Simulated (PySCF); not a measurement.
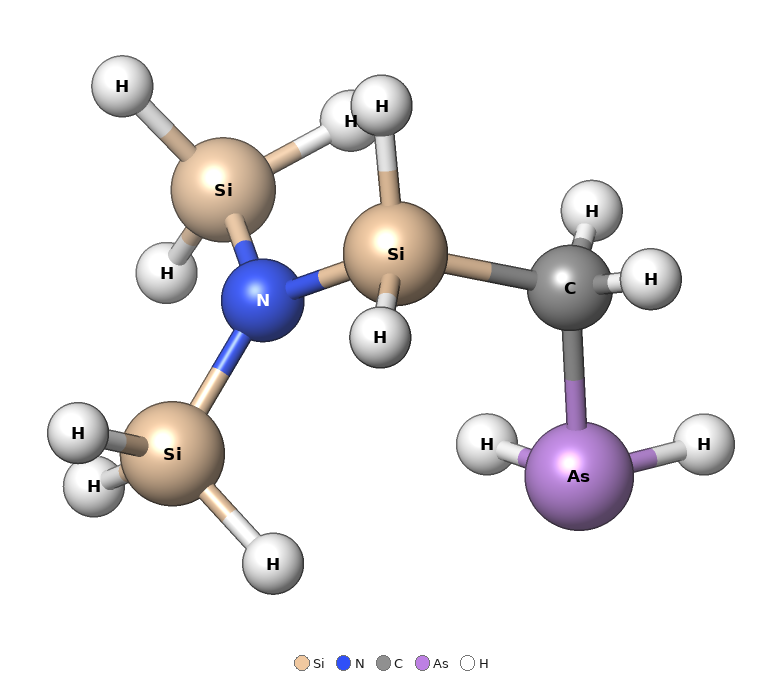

Computed geometry: GFN2-xTB optimisation. No frequency run is at hand to confirm it as a minimum. Level of theory: PBE0/def2-SVPD, gas phase (PySCF 2.14.0). Excitations: vertical, linear response.

What is the HOMO energy (Kohn–Sham orbital)?

Answer. −7.27 eV.

Give the lowest vertical singlet excitation at this level.

Answer. 5.81 eV.

What is the mean static polarisability?

Answer. 126.8 bohr³.

Estimate the HOMO–LUMO gap.

Answer. 7.00 eV.

The geometry is semi-empirical. Around As, Si such bond lengths and angles can be off by a tenth of an ångström or more and by several degrees, and values that hang on the shape move with them.

Time and hardware: the TDDFT PBE0/def2-SVPD run behind this (18 atoms in its input) needed 65 s (wall time) on one thread of Arm Neoverse V2, with a peak memory of 0.94 GiB. The host was shared with other jobs, which can slow a run.
